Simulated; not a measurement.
# BaZrSe₃ seen along its three axes

BaZrSe₃, tetragonal, space group I4/mcm (No. 140), a = 7.155 Å and c = 10.692 Å. This is the relaxed structure, by PBEsol.

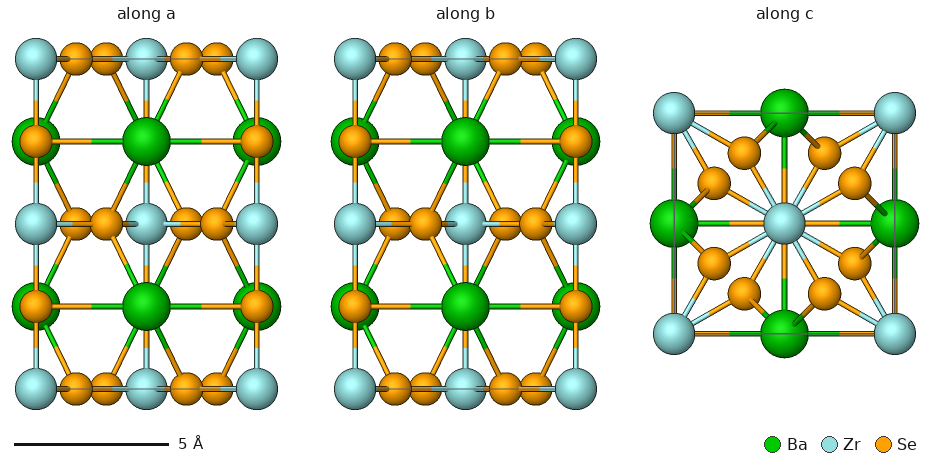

Down c the outline of the cell is a square, 7.16 Å on a side. The other two views show the cell's height c = 10.69 Å.

Atoms that lie behind one another merge in such a view: the 45 balls drawn show at 27 places down a, 27 places down b and 17 places down c.

This arrangement was built for the calculation; it isn't taken from a measured crystal.

Run time: 2.4 min on 4 threads of Arm Neoverse V2, shared host (cell relaxation, PBEsol, BaZrSe3, 10 atoms, k-mesh 8×8×8, cutoff 420 eV).
